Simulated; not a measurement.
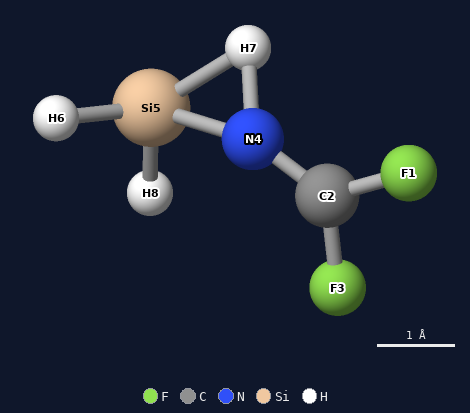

**Figure 1.** The input geometry (ball-and-stick view, seen at a tilt; atoms are numbered from 1 in the order of the input). Bond lengths as drawn: C–F 1.29 to 1.30 Å, C–N 1.23 Å, H–N 1.27 Å, H–Si 1.48 to 1.69 Å and N–Si 1.88 Å.

## CH₃F₂NSi: molecular dynamics (part 1 of 3)

System: CH₃F₂NSi.
Method: RHF/6-31G*.

It belongs to a series of runs on one base structure; here: dynamics from the highest image of the converged band. Figures and captions count atoms from 1; the log counts them from 0 in places.

### The input
```yaml
crystal:
  periodic: [false, false, false]
  atoms:
    - { symbol: F, position_ang: [2.045287, -1.501038, 0.359477] }
    - { symbol: C, position_ang: [0.887175, -0.941418, 0.493836] }
    - { symbol: F, position_ang: [0.147147, -1.694203, 1.244857] }
    - { symbol: "N", position_ang: [0.552647, 0.124086, -0.010588] }
    - { symbol: Si, position_ang: [-0.970854, 0.984492, -0.710273] }
    - { symbol: H, position_ang: [-0.965659, 2.254727, 0.046574] }
    - { symbol: H, position_ang: [0.556352, 0.489887, -1.231187] }
    - { symbol: H, position_ang: [-2.159995, 0.226365, -0.248695] }
basis:
  gaussian: { orbitals: "6-31G*" }
hamiltonian:
  xc: hf
md:
  timestep: 0.5
  n_steps: 200
  ensemble: nve
  temperature: 300.0
  initial_velocities: maxwell_boltzmann
  seed: 4448
```

Machine: 1 thread of Intel Xeon (Sapphire Rapids), 192 GiB of memory available, shared host.

Run as:
```bash
dft run input.yaml --threads 1 --pin off --max-ram 2048MiB --backend cpu --events-out ev --progress --plain --runs-dir out
```

### What the program printed
```
Engine: dft, x86_64-unknown-linux-gnu
Functional definition: HF
  exchange = exact_x
  correlation = 0
868 factors; integrals over basis functions are off by at most 5.5e-4 eV
mean field evaluation 1: about -15825.4816 eV, gradient 4.0e1 eV
mean field evaluation 2: about -15825.5677 eV, gradient 4.0e1 eV
mean field evaluation 4: about -15828.8554 eV, gradient 3.4e0 eV
mean field evaluation 8: about -15828.9129 eV, gradient 1.7e-1 eV
mean field -15828.91309646 eV, -581.7018270723 hartree, gradient 2.2e-5 eV, S^2 0.000000; 0 other end points of the search recorded, 0 dependent functions left out
the calculation of the forces begins
reference -15828.91309646 eV, -581.7018270723 hartree; 24, 24 occupied and 61, 61 virtual orbitals, 868 factors
md step     0: t =     0.00 fs  T =   300.0 K  F+E_penalty+E_count = -15828.91309646 eV  E_kin = 0.232668 eV  conserved = -15828.68042846 eV  (35 SCF iters)
these checks for a lower state are left out or cut short: starts, cluster_reference, orbital_swaps, neighbouring_geometries, increment
868 factors; integrals over basis functions are off by at most 5.3e-4 eV
mean field evaluation 16: about -15828.9091 eV, gradient 4.1e-4 eV
mean field -15828.90912375 eV, -581.7016810779 hartree, gradient 1.8e-5 eV, S^2 0.000000; 0 other end points of the search recorded, 0 dependent functions left out
the calculation of the forces begins
reference -15828.90912375 eV, -581.7016810779 hartree; 24, 24 occupied and 61, 61 virtual orbitals, 868 factors
md step     1: t =     0.50 fs  T =   294.9 K  F+E_penalty+E_count = -15828.90912375 eV  E_kin = 0.228748 eV  conserved = -15828.68037600 eV  (37 SCF iters)
[... from here on the SCF iterations and repeated set-up lines of each step are left out, up to the last step ...]
md step     2: t =     1.00 fs  T =   280.7 K  F+E_penalty+E_count = -15828.89793030 eV  E_kin = 0.217687 eV  conserved = -15828.68024284 eV  (37 SCF iters)
md step     3: t =     1.50 fs  T =   259.9 K  F+E_penalty+E_count = -15828.88160272 eV  E_kin = 0.201552 eV  conserved = -15828.68005049 eV  (38 SCF iters)
md step     4: t =     2.00 fs  T =   236.4 K  F+E_penalty+E_count = -15828.86317439 eV  E_kin = 0.183346 eV  conserved = -15828.67982797 eV  (38 SCF iters)
md step     5: t =     2.50 fs  T =   214.8 K  F+E_penalty+E_count = -15828.84616156 eV  E_kin = 0.166554 eV  conserved = -15828.67960777 eV  (38 SCF iters)
md step     6: t =     3.00 fs  T =   199.4 K  F+E_penalty+E_count = -15828.83405194 eV  E_kin = 0.154633 eV  conserved = -15828.67941875 eV  (37 SCF iters)
md step     7: t =     3.50 fs  T =   194.2 K  F+E_penalty+E_count = -15828.82985632 eV  E_kin = 0.150578 eV  conserved = -15828.67927847 eV  (38 SCF iters)
md step     8: t =     4.00 fs  T =   202.0 K  F+E_penalty+E_count = -15828.83583809 eV  E_kin = 0.156650 eV  conserved = -15828.67918807 eV  (37 SCF iters)
md step     9: t =     4.50 fs  T =   224.8 K  F+E_penalty+E_count = -15828.85349764 eV  E_kin = 0.174365 eV  conserved = -15828.67913311 eV  (36 SCF iters)
md step    10: t =     5.00 fs  T =   264.0 K  F+E_penalty+E_count = -15828.88380664 eV  E_kin = 0.204717 eV  conserved = -15828.67909004 eV  (35 SCF iters)
md step    11: t =     5.50 fs  T =   320.5 K  F+E_penalty+E_count = -15828.92759318 eV  E_kin = 0.248555 eV  conserved = -15828.67903847 eV  (35 SCF iters)
md step    12: t =     6.00 fs  T =   395.7 K  F+E_penalty+E_count = -15828.98589465 eV  E_kin = 0.306918 eV  conserved = -15828.67897700 eV  (35 SCF iters)
md step    13: t =     6.50 fs  T =   491.4 K  F+E_penalty+E_count = -15829.06004568 eV  E_kin = 0.381109 eV  conserved = -15828.67893627 eV  (35 SCF iters)
md step    14: t =     7.00 fs  T =   609.0 K  F+E_penalty+E_count = -15829.15128926 eV  E_kin = 0.472304 eV  conserved = -15828.67898497 eV  (35 SCF iters)
md step    15: t =     7.50 fs  T =   748.7 K  F+E_penalty+E_count = -15829.25983441 eV  E_kin = 0.580626 eV  conserved = -15828.67920801 eV  (34 SCF iters)
md step    16: t =     8.00 fs  T =   907.8 K  F+E_penalty+E_count = -15829.38366036 eV  E_kin = 0.704016 eV  conserved = -15828.67964423 eV  (34 SCF iters)
md step    17: t =     8.50 fs  T =  1080.2 K  F+E_penalty+E_count = -15829.51792694 eV  E_kin = 0.837723 eV  conserved = -15828.68020419 eV  (33 SCF iters)
md step    18: t =     9.00 fs  T =  1257.7 K  F+E_penalty+E_count = -15829.65608828 eV  E_kin = 0.975426 eV  conserved = -15828.68066202 eV  (33 SCF iters)
md step    19: t =     9.50 fs  T =  1433.7 K  F+E_penalty+E_count = -15829.79274474 eV  E_kin = 1.111905 eV  conserved = -15828.68083984 eV  (35 SCF iters)
md step    20: t =    10.00 fs  T =  1605.1 K  F+E_penalty+E_count = -15829.92576206 eV  E_kin = 1.244865 eV  conserved = -15828.68089746 eV  (33 SCF iters)
md step    21: t =    10.50 fs  T =  1770.0 K  F+E_penalty+E_count = -15830.05406854 eV  E_kin = 1.372753 eV  conserved = -15828.68131514 eV  (33 SCF iters)
md step    22: t =    11.00 fs  T =  1920.4 K  F+E_penalty+E_count = -15830.17172398 eV  E_kin = 1.489380 eV  conserved = -15828.68234439 eV  (33 SCF iters)
md step    23: t =    11.50 fs  T =  2039.4 K  F+E_penalty+E_count = -15830.26524081 eV  E_kin = 1.581665 eV  conserved = -15828.68357620 eV  (33 SCF iters)
md step    24: t =    12.00 fs  T =  2108.1 K  F+E_penalty+E_count = -15830.31927407 eV  E_kin = 1.634970 eV  conserved = -15828.68430399 eV  (33 SCF iters)
md step    25: t =    12.50 fs  T =  2116.9 K  F+E_penalty+E_count = -15830.32594372 eV  E_kin = 1.641757 eV  conserved = -15828.68418644 eV  (33 SCF iters)
md step    26: t =    13.00 fs  T =  2070.7 K  F+E_penalty+E_count = -15830.28932254 eV  E_kin = 1.605924 eV  conserved = -15828.68339869 eV  (33 SCF iters)
md step    27: t =    13.50 fs  T =  1986.5 K  F+E_penalty+E_count = -15830.22295413 eV  E_kin = 1.540623 eV  conserved = -15828.68233163 eV  (34 SCF iters)
md step    28: t =    14.00 fs  T =  1886.3 K  F+E_penalty+E_count = -15830.14425101 eV  E_kin = 1.462939 eV  conserved = -15828.68131156 eV  (34 SCF iters)
md step    29: t =    14.50 fs  T =  1791.1 K  F+E_penalty+E_count = -15830.06966278 eV  E_kin = 1.389144 eV  conserved = -15828.68051896 eV  (34 SCF iters)
md step    30: t =    15.00 fs  T =  1717.3 K  F+E_penalty+E_count = -15830.01188566 eV  E_kin = 1.331856 eV  conserved = -15828.68002959 eV  (34 SCF iters)
md step    31: t =    15.50 fs  T =  1674.6 K  F+E_penalty+E_count = -15829.97861542 eV  E_kin = 1.298737 eV  conserved = -15828.67987828 eV  (34 SCF iters)
md step    32: t =    16.00 fs  T =  1665.7 K  F+E_penalty+E_count = -15829.97196492 eV  E_kin = 1.291868 eV  conserved = -15828.68009710 eV  (33 SCF iters)
md step    33: t =    16.50 fs  T =  1685.6 K  F+E_penalty+E_count = -15829.98801019 eV  E_kin = 1.307294 eV  conserved = -15828.68071656 eV  (34 SCF iters)
md step    34: t =    17.00 fs  T =  1721.1 K  F+E_penalty+E_count = -15830.01652294 eV  E_kin = 1.334814 eV  conserved = -15828.68170857 eV  (34 SCF iters)
md step    35: t =    17.50 fs  T =  1752.2 K  F+E_penalty+E_count = -15830.04177208 eV  E_kin = 1.358903 eV  conserved = -15828.68286880 eV  (34 SCF iters)
md step    36: t =    18.00 fs  T =  1756.7 K  F+E_penalty+E_count = -15830.04614119 eV  E_kin = 1.362461 eV  conserved = -15828.68367974 eV  (33 SCF iters)
md step    37: t =    18.50 fs  T =  1721.1 K  F+E_penalty+E_count = -15830.01823816 eV  E_kin = 1.334853 eV  conserved = -15828.68338560 eV  (34 SCF iters)
md step    38: t =    19.00 fs  T =  1653.0 K  F+E_penalty+E_count = -15829.96364173 eV  E_kin = 1.282004 eV  conserved = -15828.68163741 eV  (33 SCF iters)
md step    39: t =    19.50 fs  T =  1584.8 K  F+E_penalty+E_count = -15829.90856313 eV  E_kin = 1.229117 eV  conserved = -15828.67944649 eV  (34 SCF iters)
md step    40: t =    20.00 fs  T =  1554.2 K  F+E_penalty+E_count = -15829.88421012 eV  E_kin = 1.205377 eV  conserved = -15828.67883305 eV  (34 SCF iters)
md step    41: t =    20.50 fs  T =  1570.7 K  F+E_penalty+E_count = -15829.89870497 eV  E_kin = 1.218172 eV  conserved = -15828.68053267 eV  (34 SCF iters)
md step    42: t =    21.00 fs  T =  1604.6 K  F+E_penalty+E_count = -15829.92736573 eV  E_kin = 1.244428 eV  conserved = -15828.68293736 eV  (33 SCF iters)
md step    43: t =    21.50 fs  T =  1612.5 K  F+E_penalty+E_count = -15829.93474915 eV  E_kin = 1.250623 eV  conserved = -15828.68412566 eV  (34 SCF iters)
md step    44: t =    22.00 fs  T =  1571.0 K  F+E_penalty+E_count = -15829.90206885 eV  E_kin = 1.218383 eV  conserved = -15828.68368592 eV  (34 SCF iters)
md step    45: t =    22.50 fs  T =  1485.6 K  F+E_penalty+E_count = -15829.83452141 eV  E_kin = 1.152182 eV  conserved = -15828.68233948 eV  (34 SCF iters)
md step    46: t =    23.00 fs  T =  1380.8 K  F+E_penalty+E_count = -15829.75175960 eV  E_kin = 1.070860 eV  conserved = -15828.68089916 eV  (34 SCF iters)
md step    47: t =    23.50 fs  T =  1284.2 K  F+E_penalty+E_count = -15829.67577998 eV  E_kin = 0.995957 eV  conserved = -15828.67982307 eV  (34 SCF iters)
md step    48: t =    24.00 fs  T =  1217.4 K  F+E_penalty+E_count = -15829.62346340 eV  E_kin = 0.944202 eV  conserved = -15828.67926179 eV  (34 SCF iters)
md step    49: t =    24.50 fs  T =  1192.0 K  F+E_penalty+E_count = -15829.60370971 eV  E_kin = 0.924479 eV  conserved = -15828.67923056 eV  (34 SCF iters)
md step    50: t =    25.00 fs  T =  1208.4 K  F+E_penalty+E_count = -15829.61688693 eV  E_kin = 0.937166 eV  conserved = -15828.67972045 eV  (34 SCF iters)
md step    51: t =    25.50 fs  T =  1256.2 K  F+E_penalty+E_count = -15829.65496107 eV  E_kin = 0.974246 eV  conserved = -15828.68071500 eV  (35 SCF iters)
md step    52: t =    26.00 fs  T =  1315.2 K  F+E_penalty+E_count = -15829.70208296 eV  E_kin = 1.019984 eV  conserved = -15828.68209890 eV  (35 SCF iters)
md step    53: t =    26.50 fs  T =  1358.5 K  F+E_penalty+E_count = -15829.73704480 eV  E_kin = 1.053587 eV  conserved = -15828.68345763 eV  (35 SCF iters)
md step    54: t =    27.00 fs  T =  1362.3 K  F+E_penalty+E_count = -15829.74042042 eV  E_kin = 1.056510 eV  conserved = -15828.68391055 eV  (34 SCF iters)
md step    55: t =    27.50 fs  T =  1322.4 K  F+E_penalty+E_count = -15829.70805500 eV  E_kin = 1.025598 eV  conserved = -15828.68245679 eV  (35 SCF iters)
md step    56: t =    28.00 fs  T =  1270.3 K  F+E_penalty+E_count = -15829.66449975 eV  E_kin = 0.985212 eV  conserved = -15828.67928757 eV  (34 SCF iters)
md step    57: t =    28.50 fs  T =  1264.6 K  F+E_penalty+E_count = -15829.65758186 eV  E_kin = 0.980750 eV  conserved = -15828.67683149 eV  (34 SCF iters)
md step    58: t =    29.00 fs  T =  1347.3 K  F+E_penalty+E_count = -15829.72264394 eV  E_kin = 1.044936 eV  conserved = -15828.67770764 eV  (35 SCF iters)
md step    59: t =    29.50 fs  T =  1502.8 K  F+E_penalty+E_count = -15829.84675838 eV  E_kin = 1.165522 eV  conserved = -15828.68123619 eV  (35 SCF iters)
md step    60: t =    30.00 fs  T =  1668.4 K  F+E_penalty+E_count = -15829.97829606 eV  E_kin = 1.293953 eV  conserved = -15828.68434321 eV  (38 SCF iters)
md step    61: t =    30.50 fs  T =  1785.3 K  F+E_penalty+E_count = -15830.06988221 eV  E_kin = 1.384614 eV  conserved = -15828.68526801 eV  (34 SCF iters)
md step    62: t =    31.00 fs  T =  1832.1 K  F+E_penalty+E_count = -15830.10529071 eV  E_kin = 1.420869 eV  conserved = -15828.68442208 eV  (35 SCF iters)
md step    63: t =    31.50 fs  T =  1821.5 K  F+E_penalty+E_count = -15830.09558993 eV  E_kin = 1.412675 eV  conserved = -15828.68291500 eV  (34 SCF iters)
md step    64: t =    32.00 fs  T =  1781.7 K  F+E_penalty+E_count = -15830.06332366 eV  E_kin = 1.381814 eV  conserved = -15828.68151008 eV  (34 SCF iters)
md step    65: t =    32.50 fs  T =  1740.7 K  F+E_penalty+E_count = -15830.03048741 eV  E_kin = 1.349979 eV  conserved = -15828.68050889 eV  (34 SCF iters)
md step    66: t =    33.00 fs  T =  1719.1 K  F+E_penalty+E_count = -15830.01319096 eV  E_kin = 1.333227 eV  conserved = -15828.67996428 eV  (36 SCF iters)
md step    67: t =    33.50 fs  T =  1728.4 K  F+E_penalty+E_count = -15830.02031966 eV  E_kin = 1.340458 eV  conserved = -15828.67986118 eV  (35 SCF iters)
md step    68: t =    34.00 fs  T =  1770.7 K  F+E_penalty+E_count = -15830.05351582 eV  E_kin = 1.373319 eV  conserved = -15828.68019724 eV  (35 SCF iters)
md step    69: t =    34.50 fs  T =  1838.9 K  F+E_penalty+E_count = -15830.10719568 eV  E_kin = 1.426212 eV  conserved = -15828.68098404 eV  (35 SCF iters)
md step    70: t =    35.00 fs  T =  1916.5 K  F+E_penalty+E_count = -15830.16853650 eV  E_kin = 1.486349 eV  conserved = -15828.68218789 eV  (35 SCF iters)
md step    71: t =    35.50 fs  T =  1978.9 K  F+E_penalty+E_count = -15830.21836092 eV  E_kin = 1.534759 eV  conserved = -15828.68360241 eV  (36 SCF iters)
md step    72: t =    36.00 fs  T =  1998.7 K  F+E_penalty+E_count = -15830.23478051 eV  E_kin = 1.550080 eV  conserved = -15828.68470084 eV  (36 SCF iters)
md step    73: t =    36.50 fs  T =  1955.9 K  F+E_penalty+E_count = -15830.20158810 eV  E_kin = 1.516938 eV  conserved = -15828.68465021 eV  (35 SCF iters)
md step    74: t =    37.00 fs  T =  1853.8 K  F+E_penalty+E_count = -15830.12058320 eV  E_kin = 1.437744 eV  conserved = -15828.68283924 eV  (35 SCF iters)
md step    75: t =    37.50 fs  T =  1727.3 K  F+E_penalty+E_count = -15830.01954951 eV  E_kin = 1.339659 eV  conserved = -15828.67989061 eV  (36 SCF iters)
md step    76: t =    38.00 fs  T =  1630.1 K  F+E_penalty+E_count = -15829.94206184 eV  E_kin = 1.264229 eV  conserved = -15828.67783327 eV  (35 SCF iters)
md step    77: t =    38.50 fs  T =  1599.0 K  F+E_penalty+E_count = -15829.91833274 eV  E_kin = 1.240119 eV  conserved = -15828.67821328 eV  (35 SCF iters)
md step    78: t =    39.00 fs  T =  1628.6 K  F+E_penalty+E_count = -15829.94335700 eV  E_kin = 1.263060 eV  conserved = -15828.68029730 eV  (35 SCF iters)
md step    79: t =    39.50 fs  T =  1681.6 K  F+E_penalty+E_count = -15829.98636325 eV  E_kin = 1.304196 eV  conserved = -15828.68216720 eV  (36 SCF iters)
md step    80: t =    40.00 fs  T =  1721.5 K  F+E_penalty+E_count = -15830.01791696 eV  E_kin = 1.335123 eV  conserved = -15828.68279428 eV  (35 SCF iters)
md step    81: t =    40.50 fs  T =  1732.7 K  F+E_penalty+E_count = -15830.02622146 eV  E_kin = 1.343844 eV  conserved = -15828.68237734 eV  (36 SCF iters)
md step    82: t =    41.00 fs  T =  1720.4 K  F+E_penalty+E_count = -15830.01577804 eV  E_kin = 1.334239 eV  conserved = -15828.68153873 eV  (39 SCF iters)
md step    83: t =    41.50 fs  T =  1699.3 K  F+E_penalty+E_count = -15829.99865615 eV  E_kin = 1.317910 eV  conserved = -15828.68074613 eV  (38 SCF iters)
md step    84: t =    42.00 fs  T =  1685.1 K  F+E_penalty+E_count = -15829.98712668 eV  E_kin = 1.306907 eV  conserved = -15828.68022014 eV  (36 SCF iters)
md step    85: t =    42.50 fs  T =  1688.8 K  F+E_penalty+E_count = -15829.98980074 eV  E_kin = 1.309773 eV  conserved = -15828.68002736 eV  (37 SCF iters)
md step    86: t =    43.00 fs  T =  1714.9 K  F+E_penalty+E_count = -15830.01020601 eV  E_kin = 1.330029 eV  conserved = -15828.68017719 eV  (36 SCF iters)
md step    87: t =    43.50 fs  T =  1761.0 K  F+E_penalty+E_count = -15830.04642469 eV  E_kin = 1.365757 eV  conserved = -15828.68066795 eV  (37 SCF iters)
md step    88: t =    44.00 fs  T =  1817.6 K  F+E_penalty+E_count = -15830.09111604 eV  E_kin = 1.409644 eV  conserved = -15828.68147184 eV  (36 SCF iters)
md step    89: t =    44.50 fs  T =  1869.2 K  F+E_penalty+E_count = -15830.13212733 eV  E_kin = 1.449665 eV  conserved = -15828.68246216 eV  (37 SCF iters)
```

Run time: the run behind this (8 atoms in its input) needed 6.4 min (wall time) on one thread of Intel Xeon Platinum 8488C (Sapphire Rapids). The machine was shared, so the time is rough. The program was a development build.
